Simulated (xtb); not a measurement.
**Run report: CH6ClGeP (charge +1), energy and gradient calculation**

- system: CH6ClGeP, charge +1, multiplicity 2
- method: GFN2-xTB (xtb 6.7.1)

The geometry is that of the parent species in another charge or spin state. The geometry comes from this level: GFN2-xTB.

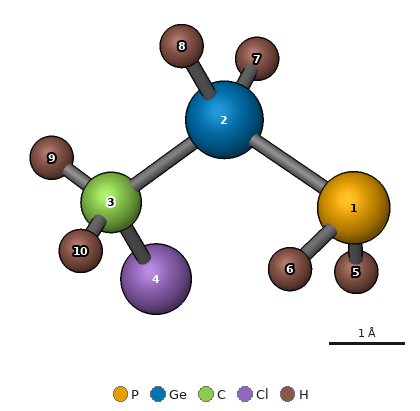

The structure as given in the input (ball-and-stick view, seen at a tilt; atoms are numbered from 1 in the order of the input). Sticks mark near contacts.

## Input (struc.tmol)
```
$coord
     -4.051081482405      0.043784954308     -1.394750160803  p
     -0.358348765013     -1.742818815697      0.028289200086  ge
      2.317522324719      0.728810674484      1.038669067139  c
      3.158847292663      2.488977176006     -1.696539422905  cl
     -2.756619087037      1.638619317185     -3.026566463939  h
     -4.054275119556      1.828876943413      0.533564171288  h
      0.827265405577     -3.419553908817     -1.944169134276  h
     -0.794705424450     -3.443515636077      2.290499241136  h
      4.021167117852     -0.198232270473      1.709824197561  h
      1.690227737649      2.075032668407      2.461179304713  h
$end
```

## File .CHRG
```
1
```

## File .UHF
```
1
```

Machine: 1 thread of Intel Xeon (Sapphire Rapids), 128 GiB of memory available, shared host.

Launched with:
```bash
xtb struc.tmol --gfn 2 --grad > xtb.out
```

## Log
```
* xtb version 6.7.1
   ID    Z sym.   atoms
    1   15 p      1
    2   32 ge     2
    3    6 c      3
    4   17 cl     4
    5    1 h      5-10

           -------------------------------------------------
          |                Calculation Setup                |
           -------------------------------------------------

          program call               : xtb struc.tmol --gfn 2 --grad
          coordinate file            : struc.tmol
          omp threads                :                     1

           -------------------------------------------------
          |                 G F N 2 - x T B                 |
           -------------------------------------------------

      * Hamiltonian:
        H0-scaling (s, p, d)           1.850000    2.230000    2.230000
        zeta-weighting                 0.500000
      * Dispersion:
        s8                             2.700000
        a1                             0.520000
        a2                             5.000000
        s9                             5.000000
      * Repulsion:
        kExp                           1.500000    1.000000
        rExp                           1.000000
      * Coulomb:
        alpha                          2.000000
        third order                    shell-resolved
        anisotropic                    true
        a3                             3.000000
        a5                             4.000000
        cn-shift                       1.200000
        cn-exp                         4.000000
        max-rad                        5.000000

          ...................................................
          :                      SETUP                      :
          :.................................................:
          :  # basis functions                  40          :
          :  # atomic orbitals                  37          :
          :  # shells                           17          :
          :  # electrons                        25          :
          :  max. iterations                   250          :
          :  Hamiltonian                  GFN2-xTB          :
          :  restarted?                      false          :
          :  GBSA solvation                  false          :
          :  PC potential                    false          :
          :  electronic temp.          300.0000000     K    :
          :  accuracy                    1.0000000          :
          :  -> integral cutoff          0.2500000E+02      :
          :  -> integral neglect         0.1000000E-07      :
          :  -> SCF convergence          0.1000000E-05 Eh   :
          :  -> wf. convergence          0.1000000E-03 e    :
          :  Broyden damping             0.4000000          :
          :  net charge                          1          :
          :  unpaired electrons                  1          :
          ...................................................

 iter      E             dE          RMSdq      gap      omega  full diag
   1    -13.3790005 -0.133790E+02  0.978E+00    4.97       0.0  T
   2    -13.1570924  0.221908E+00  0.129E+01    4.76       1.0  T
   3    -13.7424822 -0.585390E+00  0.499E+00    5.44       1.0  T
   4    -13.7037924  0.386897E-01  0.500E+00    5.03       1.0  T
   5    -13.7489729 -0.451804E-01  0.276E+00    5.46       1.0  T
   6    -13.7341876  0.147853E-01  0.368E+00    5.22       1.0  T
   7    -13.7630098 -0.288223E-01  0.171E+00    5.38       1.0  T
   8    -13.7689051 -0.589522E-02  0.365E-01    5.43       1.0  T
   9    -13.7690520 -0.146955E-03  0.236E-01    5.43       1.0  T
  10    -13.7690596 -0.761641E-05  0.239E-01    5.43       1.0  T
  11    -13.7689353  0.124290E-03  0.345E-01    5.42       1.0  T
  12    -13.7690073 -0.719321E-04  0.294E-01    5.43       1.0  T
  13    -13.7692374 -0.230089E-03  0.482E-02    5.43       1.0  T
  14    -13.7692255  0.118201E-04  0.760E-02    5.42       1.0  T
  15    -13.7692394 -0.138705E-04  0.271E-02    5.43       1.2  T
  16    -13.7692407 -0.126405E-05  0.134E-02    5.43       2.4  T
  17    -13.7692411 -0.386161E-06  0.342E-03    5.43       9.3  T
  18    -13.7692411 -0.190333E-07  0.288E-03    5.43      11.0  T
  19    -13.7692410  0.449406E-07  0.507E-03    5.43       6.2  T
  20    -13.7692411 -0.444090E-07  0.239E-03    5.43      13.2  T
  21    -13.7692411 -0.133675E-07  0.625E-04    5.43      50.6  T
  22    -13.7692411 -0.894648E-09  0.231E-04    5.43     136.8  T

   *** convergence criteria satisfied after 22 iterations ***

         #    Occupation            Energy/Eh            Energy/eV
      -------------------------------------------------------------
         1        2.0000           -1.2329084             -33.5491
       ...           ...                  ...                  ...
         7        2.0000           -0.6601869             -17.9646
         8        2.0000           -0.6548609             -17.8197
         9        2.0000           -0.6248461             -17.0029
        10        2.0000           -0.6128822             -16.6774
        11        2.0000           -0.6037778             -16.4296
        12        1.9692           -0.5934595             -16.1489
        13        1.0308           -0.5869040             -15.9705 (HOMO)
        14                         -0.3875018             -10.5445 (LUMO)
        15                         -0.3775826             -10.2745
        16                         -0.3386282              -9.2145
        17                         -0.3123866              -8.5005
        18                         -0.2886283              -7.8540
       ...                                ...                  ...
        37                          1.0539805              28.6803
      -------------------------------------------------------------
                  HL-Gap            0.1994021 Eh            5.4260 eV
             Fermi-level           -0.5386923 Eh          -14.6586 eV

 SCC (total)                   0 d,  0 h,  0 min,  0.010 sec
 SCC setup                      ...        0 min,  0.000 sec (  1.001%)
 Dispersion                     ...        0 min,  0.000 sec (  0.366%)
 classical contributions        ...        0 min,  0.000 sec (  0.145%)
 integral evaluation            ...        0 min,  0.001 sec ( 11.832%)
 iterations                     ...        0 min,  0.006 sec ( 64.202%)
 molecular gradient             ...        0 min,  0.002 sec ( 21.129%)
 printout                       ...        0 min,  0.000 sec (  1.214%)

         :::::::::::::::::::::::::::::::::::::::::::::::::::::
         ::                     SUMMARY                     ::
         :::::::::::::::::::::::::::::::::::::::::::::::::::::
         :: total energy             -13.690524810675 Eh    ::
         :: gradient norm              0.044065789263 Eh/a0 ::
         :: HOMO-LUMO gap              5.426008011421 eV    ::
         ::.................................................::
         :: SCC energy               -13.769230490335 Eh    ::
         :: -> isotropic ES            0.088133094492 Eh    ::
         :: -> anisotropic ES         -0.011465490594 Eh    ::
         :: -> anisotropic XC          0.002896565143 Eh    ::
         :: -> dispersion             -0.006234235548 Eh    ::
         :: repulsion energy           0.078705679660 Eh    ::
         :: add. restraining           0.000000000000 Eh    ::
         :: total charge               1.000000000000 e     ::
         :::::::::::::::::::::::::::::::::::::::::::::::::::::

           -------------------------------------------------
          |                Property Printout                |
           -------------------------------------------------

    * Orbital Energies and Occupations

         #    Occupation            Energy/Eh            Energy/eV
      -------------------------------------------------------------
         1        2.0000           -1.2329084             -33.5491
         2        2.0000           -0.8599719             -23.4010
         3        2.0000           -0.8249981             -22.4493
         4        2.0000           -0.7794004             -21.2086
         5        2.0000           -0.6992636             -19.0279
         6        2.0000           -0.6924935             -18.8437
         7        2.0000           -0.6601869             -17.9646
         8        2.0000           -0.6548609             -17.8197
         9        2.0000           -0.6248461             -17.0029
        10        2.0000           -0.6128822             -16.6774
        11        2.0000           -0.6037778             -16.4296
        12        1.9692           -0.5934595             -16.1489
        13        1.0308           -0.5869040             -15.9705 (HOMO)
        14                         -0.3875018             -10.5445 (LUMO)
        15                         -0.3775826             -10.2745
        16                         -0.3386282              -9.2145
        17                         -0.3123866              -8.5005
        18                         -0.2886283              -7.8540
        19                         -0.2454012              -6.6777
        20                         -0.1964472              -5.3456
        21                         -0.1763136              -4.7977
        22                         -0.1732517              -4.7144
        23                         -0.1724882              -4.6936
        24                         -0.1700715              -4.6279
       ...                                ...                  ...
        37                          1.0539805              28.6803
      -------------------------------------------------------------
                  HL-Gap            0.1994021 Eh            5.4260 eV
             Fermi-level           -0.5386923 Eh          -14.6586 eV

     #   Z          covCN         q      C6AA      α(0)
     1  15 p        2.897     0.283   148.354    21.886
     2  32 ge       3.813     0.133   168.957    23.328
     3   6 c        3.618    -0.039    21.767     6.729
     4  17 cl       1.006     0.031    98.292    15.168
     5   1 h        0.977     0.108     1.710     2.044
     6   1 h        0.977     0.105     1.731     2.056
     7   1 h        0.936     0.057     2.227     2.333
     8   1 h        0.934     0.053     2.279     2.360
     9   1 h        0.925     0.149     1.398     1.849
    10   1 h        0.925     0.120     1.617     1.989

 Mol. C6AA /au·bohr⁶  :       2272.709698
 Mol. C8AA /au·bohr⁸  :     109926.154911
 Mol. α(0) /au        :         79.740976

Wiberg/Mayer (AO) data.
largest (>0.10) Wiberg bond orders for each atom

 ---------------------------------------------------------------------------
     #   Z sym  total        # sym  WBO       # sym  WBO       # sym  WBO
 ---------------------------------------------------------------------------
     1  15 p    3.082 --     5 h    0.926     6 h    0.921     2 ge   0.866
                             4 cl   0.169
     2  32 ge   3.512 --     1 p    0.866     8 h    0.817     7 h    0.816
                             3 c    0.754     4 cl   0.110
     3   6 c    3.866 --     4 cl   1.055    10 h    0.958     9 h    0.925
                             2 ge   0.754
     4  17 cl   1.368 --     3 c    1.055     1 p    0.169     2 ge   0.110
     5   1 h    0.988 --     1 p    0.926
     6   1 h    0.988 --     1 p    0.921
     7   1 h    0.993 --     2 ge   0.816
     8   1 h    0.990 --     2 ge   0.817
     9   1 h    0.976 --     3 c    0.925
    10   1 h    0.984 --     3 c    0.958
 ---------------------------------------------------------------------------

Topologies differ in total number of bonds
Writing topology from bond orders to xtbtopo.mol

molecular dipole:
                 x           y           z       tot (Debye)
 q only:       -1.106       0.037      -0.195
   full:       -0.384       0.693      -0.319       2.172
molecular quadrupole (traceless):
                xx          xy          yy          xz          yz          zz
 q only:        6.979      -1.166      -3.662       5.013      -0.140      -3.317
  q+dip:        7.214      -0.413      -4.017       2.607      -1.192      -3.197
   full:        7.281       0.090      -4.120       2.984      -1.344      -3.161

           -------------------------------------------------
          | TOTAL ENERGY              -13.690524810675 Eh   |
          | GRADIENT NORM               0.044065789263 Eh/α |
          | HOMO-LUMO GAP               5.426008011421 eV   |
           -------------------------------------------------

------------------------------------------------------------------------
------------------------------------------------------------------------
 total:
 *  cpu-time:     0 d,  0 h,  0 min,  0.019 sec
 * ratio c/w:     0.997 speedup
 SCF:
 *  cpu-time:     0 d,  0 h,  0 min,  0.010 sec
 * ratio c/w:     0.997 speedup
```

## Standard error
```
normal termination of xtb
```

## Results in brief

- outcome: converged
- electrons treated: 25
- total energy: −13.690525 hartree
- dispersion energy: −0.006234 hartree
- basis functions: 40
- largest force: 1.457 eV/Å
- peak memory: 0.07 GiB
